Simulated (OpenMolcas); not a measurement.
## C$_{5}$H$_{11}$N: excited-state calculation (part 1 of 2)

System: C$_{5}$H$_{11}$N (piperidine), SMILES C1CCNCC1.
Method: CASSCF/6-31G (OpenMolcas 26.06).

The geometry comes from this level: GFN2-xTB.

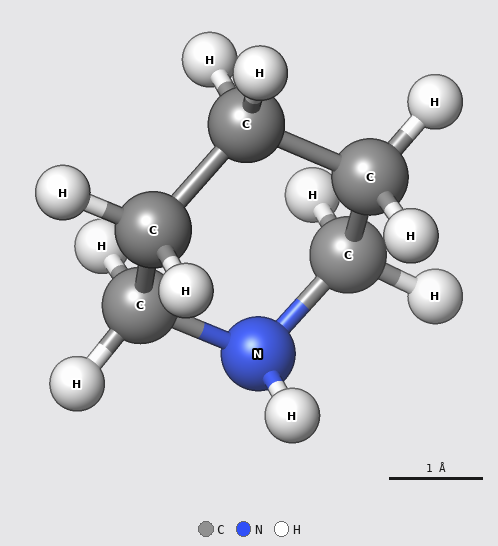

The structure (ball-and-stick view, seen at a tilt). Bond lengths as drawn: C–C 1.53 Å, C–H 1.09 Å, C–N 1.45 Å and H–N 1.02 Å.

## Input file
```
&GATEWAY
 Coord
 17
 angstrom
 C       -0.195090      -0.184460       1.319290
 C        1.172930      -0.380220       0.668150
 C        0.992740      -0.791300      -0.798250
 N        0.194430       0.151900      -1.559540
 C       -1.105940       0.356360      -0.948050
 C       -1.018050       0.817750       0.511690
 H       -0.077940       0.164300       2.347890
 H       -0.720780      -1.142090       1.346640
 H        1.742720      -1.143400       1.200870
 H        1.736380       0.556100       0.713720
 H        1.964040      -0.891320      -1.289200
 H        0.484730      -1.759830      -0.845200
 H        0.684310       1.041740      -1.607070
 H       -1.654310       1.087220      -1.547610
 H       -1.641710      -0.596890      -0.997110
 H       -2.020110       0.914500       0.932490
 H       -0.538360       1.799650       0.551290
 Basis=6-31G
 Group=NoSym
 RICD

&SEWARD

&RASSCF
 FileOrb=$CurrDir/step1.ScfOrb
 Spin=1
 Nactel=6 0 0
 Inactive=21
 Ras2=5
 CIRoot=3 3 1
 OrbListing=Nothing
 OrbAppear=Compact
```

Hardware: 1 thread of Arm Neoverse V1, 24 GiB of memory available, shared host.

Launch command:
```bash
export MOLCAS_MEM=1860
pymolcas step2.input > step2.log
```

## What the program printed
```
--- Start Module: gateway ---

                                              &GATEWAY

                       available to each process: 1.9 GB of memory, 1 thread

++    Symmetry information:
      ---------------------

                    Character Table for C1

                             E
                    a        1  x, y, xy, Rz, z, xz, Ry, yz, Rx, I
--

++    Basis set information:
      ----------------------

      Basis set label: C.6-31G.........

      Electronic valence basis set:
      ------------------
      Associated Effective Charge   6.000000 au
      Associated Actual Charge      6.000000 au
      Nuclear Model: Point charge

      Shell  nPrim  nBasis  Cartesian Spherical Contaminant
         s      10       3        X
         p       4       2        X

      Basis set label: N.6-31G.........

      Electronic valence basis set:
      ------------------
      Associated Effective Charge   7.000000 au
      Associated Actual Charge      7.000000 au
      Nuclear Model: Point charge

      Shell  nPrim  nBasis  Cartesian Spherical Contaminant
         s      10       3        X
         p       4       2        X

      Basis set label: C.6-31G.........

      Electronic valence basis set:
      ------------------
      Associated Effective Charge   6.000000 au
      Associated Actual Charge      6.000000 au
      Nuclear Model: Point charge

      Shell  nPrim  nBasis  Cartesian Spherical Contaminant
         s      10       3        X
         p       4       2        X

      Basis set label: H.6-31G.........

      Electronic valence basis set:
      ------------------
      Associated Effective Charge   1.000000 au
      Associated Actual Charge      1.000000 au
      Nuclear Model: Point charge

      Shell  nPrim  nBasis  Cartesian Spherical Contaminant
         s       4       2        X
--

++    Molecular structure info:
      -------------------------

                    ************************************************
                    **** Cartesian Coordinates / bohr, angstrom ****
                    ************************************************

     Center  Label                x              y              z                     x              y              z
        1      C1              -0.368667      -0.348579       2.493097             -0.195090      -0.184460       1.319290
        2      C2               2.216516      -0.718512       1.262621              1.172930      -0.380220       0.668150
        3      C3               1.876007      -1.495340      -1.508474              0.992740      -0.791300      -0.798250
        4      N4               0.367419       0.287049      -2.947103              0.194430       0.151900      -1.559540
        5      C5              -2.089924       0.673423      -1.791555             -1.105940       0.356360      -0.948050
        6      C6              -1.923836       1.545324       0.966954             -1.018050       0.817750       0.511690
        7      H7              -0.147285       0.310482       4.436869             -0.077940       0.164300       2.347890
        8      H8              -1.362077      -2.158237       2.544781             -0.720780      -1.142090       1.346640
        9      H9               3.293264      -2.160713       2.269315              1.742720      -1.143400       1.200870
       10      H10              3.281283       1.050877       1.348735              1.736380       0.556100       0.713720
       11      H11              3.711498      -1.684351      -2.436235              1.964040      -0.891320      -1.289200
       12      H12              0.916007      -3.325597      -1.597197              0.484730      -1.759830      -0.845200
       13      H13              1.293158       1.968603      -3.036922              0.684310       1.041740      -1.607070
       14      H14             -3.126193       2.054548      -2.924559             -1.654310       1.087220      -1.547610
       15      H15             -3.102382      -1.127959      -1.884265             -1.641710      -0.596890      -0.997110
       16      H16             -3.817455       1.728155       1.762151             -2.020110       0.914500       0.932490
       17      H17             -1.017353       3.400846       1.041787             -0.538360       1.799650       0.551290

                    *************************************************
                    **** InterNuclear Distances / bohr, angstrom ****
                    *************************************************

     Atom centers         bohr        angstrom
   13 H13       4 N4      1.921636        1.016886
   16 H16       6 C6      2.061931        1.091127
    9 H9        2 C2      2.062223        1.091281
    7 H7        1 C1      2.064370        1.092417
    8 H8        1 C1      2.065042        1.092773
   14 H14       5 C5      2.065202        1.092858
   11 H11       3 C3      2.065307        1.092913
   17 H17       6 C6      2.066464        1.093526
   10 H10       2 C2      2.066852        1.093731
   15 H15       5 C5      2.068488        1.094597
   12 H12       3 C3      2.068649        1.094682
    4 N4        3 C3      2.742700        1.451374
    5 C5        4 N4      2.742829        1.451443
    2 C2        1 C1      2.886883        1.527673
    6 C6        1 C1      2.886958        1.527713
    6 C6        5 C5      2.897787        1.533443
    3 C3        2 C2      2.897995        1.533553
    8 H8        7 H7      3.339205        1.767031
   17 H17      16 H16     3.340268        1.767594
   10 H10       9 H9      3.340946        1.767952
   15 H15      14 H14     3.348302        1.771845
   12 H12      11 H11     3.348499        1.771949
   13 H13       5 C5      3.830624        2.027079
   13 H13       3 C3      3.830766        2.027154
   15 H15       4 N4      3.895048        2.061171
   12 H12       4 N4      3.895434        2.061375
   14 H14       4 N4      3.915340        2.071909
   11 H11       4 N4      3.915388        2.071934
    8 H8        6 C6      4.064662        2.150926
    8 H8        2 C2      4.064859        2.151030
   17 H17       1 C1      4.072503        2.155076
   10 H10       1 C1      4.073103        2.155393
   17 H17       5 C5      4.076404        2.157140
   10 H10       3 C3      4.076968        2.157438
   15 H15       6 C6      4.082261        2.160240
   12 H12       2 C2      4.082496        2.160364
    7 H7        6 C6      4.089166        2.163893
    7 H7        2 C2      4.089284        2.163956
    9 H9        3 C3      4.089380        2.164007
   16 H16       5 C5      4.089700        2.164176
   16 H16       1 C1      4.091606        2.165185
    9 H9        1 C1      4.091899        2.165340
   14 H14       6 C6      4.104735        2.172132
   11 H11       2 C2      4.104795        2.172164
   14 H14      13 H13     4.421615        2.339818
   13 H13      11 H11     4.421907        2.339972
    5 C5        3 C3      4.529048        2.396669
   15 H15      12 H12     4.589060        2.428426
   16 H16       8 H8      4.663200        2.467659
    9 H9        8 H8      4.663484        2.467809
   17 H17       7 H7      4.672681        2.472676
   10 H10       7 H7      4.673311        2.473009
   12 H12       9 H9      4.685960        2.479703
   16 H16      15 H15     4.686689        2.480089
   17 H17      14 H14     4.689523        2.481589
   11 H11      10 H10     4.689622        2.481641
    4 N4        2 C2      4.706601        2.490626
    6 C6        4 N4      4.706692        2.490674
    6 C6        2 C2      4.728095        2.502000
    5 C5        1 C1      4.729213        2.502592
    3 C3        1 C1      4.729290        2.502633
   11 H11       9 H9      4.748057        2.512564
   16 H16      14 H14     4.748644        2.512874
   16 H16       7 H7      4.757526        2.517575
    9 H9        7 H7      4.758410        2.518042
   15 H15       8 H8      4.868941        2.576532
   12 H12       8 H8      4.869124        2.576630
   17 H17      13 H13     4.901597        2.593813
   13 H13      10 H10     4.901923        2.593986
   17 H17      10 H10     4.908649        2.597545
   15 H15       3 C3      5.006051        2.649088
   12 H12       5 C5      5.006551        2.649353
   13 H13       2 C2      5.153566        2.727150
   13 H13       6 C6
   15 H15       1 C1      5.219380        2.761977
   12 H12       1 C1      5.219533        2.762058
    8 H8        5 C5      5.229901        2.767545
    8 H8        3 C3      5.230056        2.767627
   17 H17       2 C2      5.241735        2.773807
   10 H10       6 C6      5.242470        2.774196
   17 H17       4 N4      5.246386        2.776268
   10 H10       4 N4      5.246738        2.776454
    5 C5        2 C2      5.459936        2.889273
    6 C6        3 C3      5.460053        2.889336
   15 H15      13 H13     5.498917        2.909902
   13 H13      12 H12     5.499419        2.910167
    4 N4        1 C1      5.526448        2.924470
--

            Nuclear Potential Energy            260.33614961 au

--- Stop Module: gateway /rc=_RC_ALL_IS_WELL_ ---

--- Start Module: seward ---

                                              &SEWARD

                       available to each process: 1.9 GB of memory, 1 thread

               SEWARD will generate:
                  Multipole Moment integrals up to order  2
                  Kinetic Energy integrals
                  Nuclear Attraction integrals (point charge)
                  One-Electron Hamiltonian integrals
                  Velocity integrals
                  Orbital angular momentum around (  0.0187  -0.0006  -0.2663 )
                  Velocity quadrupole around (  0.0187  -0.0006  -0.2663 )
                  RI decomposed two-electron repulsion integrals stored Cholesky style
                   - acCD auxiliary basis
                   - CD Threshold:   1.00E-04

                   Integrals are discarded if absolute value <: 1.00E-14
                   Integral cutoff threshold is set to       <: 1.00E-16

            Nuclear Potential Energy            260.33614961 au

      Basis set specifications :
      Symmetry species         a
      Basis functions           76

--- Stop Module: seward /rc=_RC_ALL_IS_WELL_ ---

--- Start Module: rasscf ---

                                              &RASSCF

                       available to each process: 1.9 GB of memory, 1 thread

      Header of the ONEINT file:
      --------------------------

      OrdInt status: non-squared

      Cartesian coordinates in angstrom:
      -----------------------------------------------------
      No.  Label        X            Y            Z
      -----------------------------------------------------
       1   C1        -0.19509000  -0.18446000   1.31929000
       2   C2         1.17293000  -0.38022000   0.66815000
       3   C3         0.99274000  -0.79130000  -0.79825000
       4   N4         0.19443000   0.15190000  -1.55954000
       5   C5        -1.10594000   0.35636000  -0.94805000
       6   C6        -1.01805000   0.81775000   0.51169000
       7   H7        -0.07794000   0.16430000   2.34789000
       8   H8        -0.72078000  -1.14209000   1.34664000
       9   H9         1.74272000  -1.14340000   1.20087000
      10   H10        1.73638000   0.55610000   0.71372000
      11   H11        1.96404000  -0.89132000  -1.28920000
      12   H12        0.48473000  -1.75983000  -0.84520000
      13   H13        0.68431000   1.04174000  -1.60707000
      14   H14       -1.65431000   1.08722000  -1.54761000
      15   H15       -1.64171000  -0.59689000  -0.99711000
      16   H16       -2.02011000   0.91450000   0.93249000
      17   H17       -0.53836000   1.79965000   0.55129000
      -----------------------------------------------------
      Nuclear repulsion energy =  260.33614961

++    Wave function specifications:
      -----------------------------

      Number of closed shell electrons          42
      Number of electrons in active shells       6
      Max number of holes in RAS1 space          0
      Max nr of electrons in RAS3 space          0
      Number of inactive orbitals               21
      Number of active orbitals                  5
      Number of secondary orbitals              50
      Spin quantum number                      0.0
      State symmetry                             1
--

++    Orbital specifications:
      -----------------------

      Symmetry species                           1
                                                 a
      Frozen orbitals                            0
      Inactive orbitals                         21
      Active orbitals                            5
      RAS1 orbitals                              0
      RAS2 orbitals                              5
      RAS3 orbitals                              0
      Secondary orbitals                        50
      Deleted orbitals                           0
      Number of basis functions                 76
--

++    CI expansion specifications:
      ----------------------------

      Number of CSFs                            50
      Number of spin combinations               55
      Number of determinants                   100
      Number of root(s) required                 3
      Root chosen for geometry opt.              3
      CI roots used                              1     2     3
      weights                                0.333 0.333 0.333
      highest root included in the CI            3
      max. size of the explicit Hamiltonian     50
--

++    Optimization specifications:
      ----------------------------
```

Time and hardware: the OpenMolcas run behind this (17 atoms in its input) needed 6 s on one thread of Arm Neoverse V1. The machine was shared with other jobs.
